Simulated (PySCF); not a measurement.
# Run report: SnH, single-point calculation

The run: single-point calculation of SnH, multiplicity 2. Method and program: UKS-m11/x2c-svpall, stability (PySCF 2.14.0).

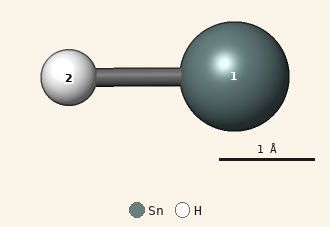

**Figure 1.** The structure (ball-and-stick view, seen on its broad side; atoms are numbered from 1 in the order of the input). Sticks mark near contacts. Bond lengths as drawn: H–Sn 1.75 Å.

**The input**
```python
from pyscf import gto, dft

mol = gto.M(
    atom='Sn 0 0 0; H 0 0 1.754',
    basis='x2c-svpall',
    charge=0,
    spin=1,
    verbose=4,
)
mf = dft.UKS(mol, xc='m11')
mf = mf.sfx2c1e()
mf.kernel()
mf.stability(internal=True, external=True)
mf.dip_moment()
print('orbital energies (hartree):', [e[max(0, n-3):n+3].round(4) for e, n in zip(mf.mo_energy, mol.nelec)])
```

Hardware: 1 CPU thread, shared host.

Launched with:
```bash
python input.py
```

**Log**
```
PySCF version 2.14.0

[INPUT] verbose = 4
[INPUT] num. atoms = 2
[INPUT] num. electrons = 51
[INPUT] charge = 0
[INPUT] spin (= nelec alpha-beta = 2S) = 1
[INPUT] symmetry False subgroup None
[INPUT] Mole.unit = angstrom
[INPUT] Symbol           X                Y                Z      unit          X                Y                Z       unit  Magmom
[INPUT]  1 Sn     0.000000000000   0.000000000000   0.000000000000 AA    0.000000000000   0.000000000000   0.000000000000 Bohr   0.0
[INPUT]  2 H      0.000000000000   0.000000000000   1.754000000000 AA    0.000000000000   0.000000000000   3.314579622487 Bohr   0.0

nuclear repulsion = 15.0848691824401
number of shells = 5
number of NR pGTOs = 112
number of NR cGTOs = 41
basis = x2c-svpall
ecp = {}

******** <class 'pyscf.x2c.sfx2c1e.sfX2C1eUKS'> ********
method = sfX2C1eUKS
initial guess = minao
damping factor = 0
level_shift factor = 0
DIIS = <class 'pyscf.scf.diis.CDIIS'>
diis_start_cycle = 1
diis_space = 8
diis_damp = 0
SCF conv_tol = 1e-09
SCF conv_tol_grad = None
SCF max_cycles = 50
direct_scf = True
direct_scf_tol = 1e-13
number electrons alpha = 26  beta = 25
XC library pyscf.dft.libxc version 7.0.0
    S. Lehtola, C. Steigemann, M. J.T. Oliveira, and M. A.L. Marques.,  SoftwareX 7, 1–5 (2018)
XC functionals = m11
KeyError: "LibXCFunctional: name 'M11' not found."
```

**What the run reported**

| quantity | value |
| --- | --- |
| outcome | refused by the program |

**What went wrong**

The program refused the input: “"LibXCFunctional: name 'M11' not found."”

Timing: the PySCF run behind this (2 atoms in its input) lasted 0.76 s of wall time on one thread (processor not recorded).
